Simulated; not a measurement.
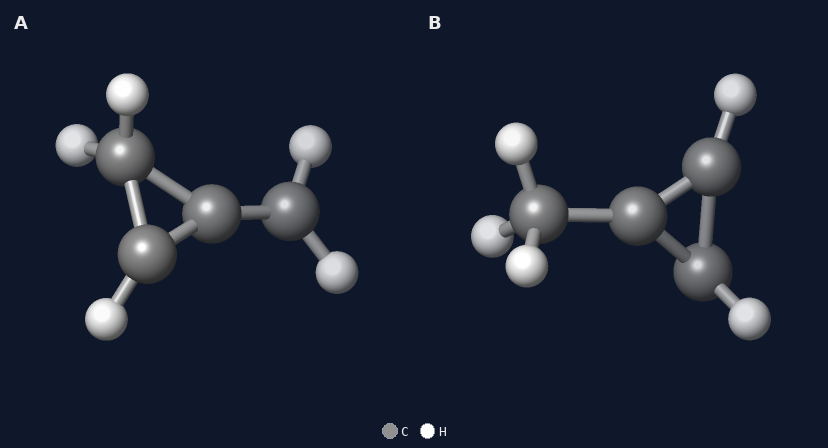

2 stationary structures of one formula. State: charge −1, singlet. Geometries: PBE0-D4/def2-TZVPD. Electronic energies: RHF-CCSD(T) (frozen core)/def2-TZVPPD, without zero-point energy. No frequency run is at hand to confirm each as a minimum. Each is one conformer, not always the lowest.

**Which is lowest in energy, and by how much?**

A is lowest; B lies 166.0 kJ/mol above it.

Of two timed runs behind this (CCSD(T)/def2-TZVPPD; inputs of 9 atoms), the shorter took 5.5 min of wall time and the longer 6.6 min, on 2 threads of AMD EPYC 7R32. The hosts were shared, and the program was a development build.
